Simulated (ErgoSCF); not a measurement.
# SiNH2F (SMILES N[Si]F): HF/6-31G(d) (spherical functions)

What is the vertical electron affinity of SiNH2F at HF/6-31G* (spherical functions)? 

The results are computed with ErgoSCF 3.8.

### 1 Starting point

SiNH2F: 5 atoms, total charge 0, spin state singlet. As SMILES, `N[Si]F`. The coordinates come from a PBE0-D4/def2-TZVP relaxation. This is one conformer, not always the lowest.

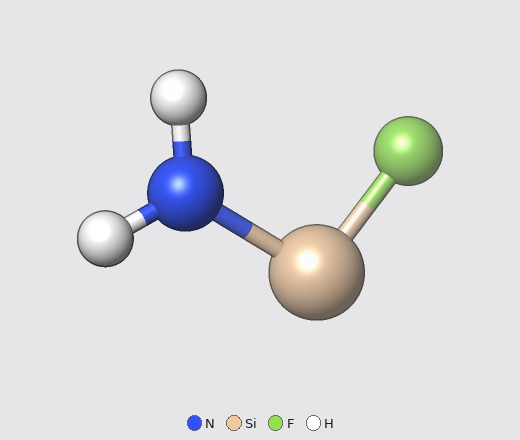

Viewed from a chosen angle; nitrogen blue, silicon light orange, fluorine green, hydrogen white.

### 2 The energy at HF/6-31G(d) (spherical functions)

Contents of molecule.xyz:

```xyz
5

N     -0.421300     0.240100    -0.331100
Si     0.136100    -1.133600     0.505100
F      1.565400    -0.548800     1.001500
H      0.085400     1.109600    -0.420900
H     -1.315700     0.259100    -0.796000
```

The basis set 6-31G* is read from a file made from the Basis Set Exchange's data (not shown).

Run with:

```sh
$ ergo -m molecule.xyz -e 'set_nthreads("env")' -e 'scf.output_mulliken_pop = 1' -e 'scf.use_diagonalization = 1' -e 'basis = "6-31G*"' -e 'scf.max_number_of_iterations = 150' -e 'tmpdir = "."' -e 'run "HF"'
```

Log, shortened:

```text
[...]
INSC SCF_general constructor, number of basis functions: 50
[...]
INSC Energy   1 =       -220.35979561591
[...]
INDE E_LUMO =          0.08343745939
[...]
INSC Energy  18 =       -444.02495771607  ( diff     -0.000000000002956 )
[...]
RESC CONVERGED after  18 iterations.
RESC FINAL ENERGY:       -444.02495771607
[...]
INSC SCF: dipole_moment_x [atomic units] =      -0.61439025
INSC SCF: dipole_moment_y [atomic units] =       0.53682424
INSC SCF: dipole_moment_z [atomic units] =      -0.52959736
[...]
```

Wall time 10 s (1 thread of Arm Neoverse V1, shared host); peak memory 0.26 GiB.

### 3 The doublet anion

Contents of input.xyz:

```xyz
5
FH2NSi
N     -0.421300     0.240100    -0.331100
Si     0.136100    -1.133600     0.505100
F      1.565400    -0.548800     1.001500
H      0.085400     1.109600    -0.420900
H     -1.315700     0.259100    -0.796000
```

The basis set 6-31G* is read from a file made from the Basis Set Exchange's data (not shown).

Run with:

```sh
$ ergo -m input.xyz -e 'set_nthreads(1)' -e 'scf.max_number_of_iterations = 150' -e 'scf.output_mulliken_pop = 1' -e 'basis = "6-31G*"' -e 'tmpdir = "."' -e 'spin_polarization = 1' -e 'scf.use_diagonalization = 1' -e 'charge = -1' -e 'run "HF"'
```

Log, shortened:

```text
[...]
INSC SCF_general constructor, number of basis functions: 50
[...]
INSC Energy   1 =       -224.50230010164
[...]
INDE E_LUMO =          0.35441782252
[...]
INSC Energy  21 =       -443.96104157574  ( diff     -0.000000000007162 )
[...]
RESC CONVERGED after  21 iterations.
RESC FINAL ENERGY:       -443.96104157574
RESC FINAL <S2> =          0.76782886605
[...]
INSC SCF: dipole_moment_x [atomic units] =      -0.72519816
INSC SCF: dipole_moment_y [atomic units] =       2.48777191
INSC SCF: dipole_moment_z [atomic units] =      -1.33247744
[...]
```

Wall time 18 s (1 thread of Arm Neoverse V1, shared host); peak memory 0.26 GiB.

### 4 Outcome

Level: HF/6-31G* (spherical functions).

```
                                         quantity          value
                     singlet SiNH2F: total energy  -444.02496 Eh
                    singlet SiNH2F: dipole moment         2.47 D
                      doublet anion: total energy  -443.96104 Eh
                              doublet anion: ⟨S²⟩          0.768
vertical electron affinity (to the doublet anion)      -1.739 eV
```

What this shows: The anion lies 1.74 eV (40 kcal/mol) above the neutral: the electron isn't bound at this level, and such a value depends on the basis. Without diffuse functions anions come out too high. Hartree–Fock misses the correlation that binds many anions. Mulliken charges (singlet SiNH2F) run from -1.04 on N1 to +0.83 on Si2; they depend strongly on the basis. Mulliken charges (doublet anion) run from -1.03 on N1 to +0.31 on H5; they depend strongly on the basis.
